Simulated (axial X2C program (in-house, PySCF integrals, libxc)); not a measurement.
**RfF: relativistic diatomic calculation**

System: RfF, single determinant with Ω = 5/2.
Method: PBE0, two-component X2C with atomic mean-field Coulomb and Gaunt terms, Rf dyall-cv3z, F dyall-av3z (cores contracted) (axial X2C program (in-house, PySCF integrals, libxc)).

### The input
```
{"zs": [104, 9], "q": 0, "bas": ["dyall-cv3z", "dyall-av3z"], "levels": ["PBE0", "HF", "BLYP"], "cc": true, "r0": 2.21, "thr": -1.0, "nmax": 90, "npts": 10, "nst": 2, "ntry": 6}
```

The line is the task of a batch: nuclear charges, charge, bases, the levels to run, a first guess of the distance and further settings. This report covers PBE0 with spin-orbit coupling. The log is that of the reference distance 1.927 Å.

Hardware: 1 thread of INTEL XEON PLATINUM @ 2.30GHz (Emerald Rapids), 24 GiB of memory available, shared host.

The run was one of a batch that the task file lists, launched with:
```bash
python <driver script> task.json out
```

### Log
```
two-component X2C + atomic mean field  PBE0
basis functions 276  fitting functions 1237  grid points 5077
iter        total energy     max residual
   1     -38739.085654561     1.06e+01
   2     -38739.605707092     3.91e-02
   3     -38739.605877505     4.66e-02
   4     -38739.607667747     9.86e-03
   5     -38739.607713279     4.01e-03
   6     -38739.607773276     2.73e-03
   7     -38739.607784642     1.65e-03
   8     -38739.607787850     1.63e-04
   9     -38739.607787889     7.04e-05
  10     -38739.607787905     3.21e-05
  11     -38739.607787909     2.00e-05
  12     -38739.607787909     2.11e-06
converged
one-electron -52793.86519970  Coulomb 14473.80945317  exact exchange -154.21721788  xc functional -474.81581908  nuclear repulsion 257.03677707  atomic mean-field constant -47.55578150
```

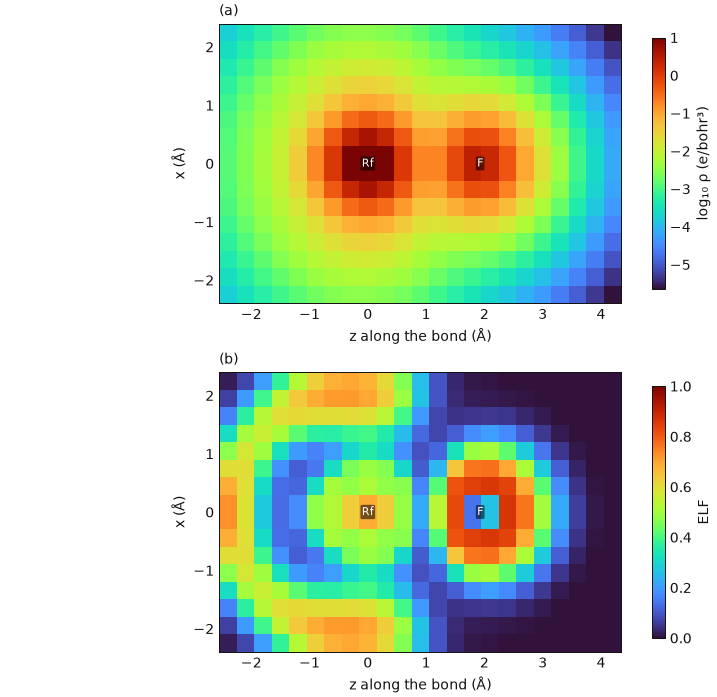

(a) electron density on a logarithmic scale; (b) electron localisation function, in a plane that holds the axis, at 1.93 Å, on points 0.3 Å apart (one half computed, the other mirrored); the structure near the nuclei is finer than these points.

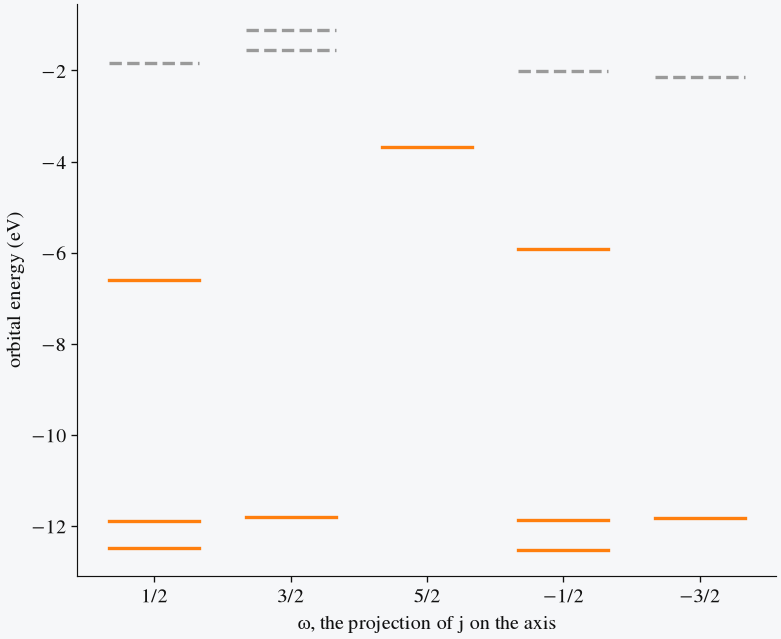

Orbital energies near the frontier at 1.93 Å, filled (solid) and empty (dashed). The highest filled spinor (5/2; 99 % Rf d) lies at −3.68 eV, the lowest empty one (−3/2; 98 % Rf d) at −2.14 eV.

### What the run reported

```tsv
quantity	value
outcome	not converged in a step after the SCF shown
wall time	15 s
peak memory	0.76 GiB
```

### What went wrong

The SCF whose log is shown converged, but a later step did not. The run therefore gave no full result.
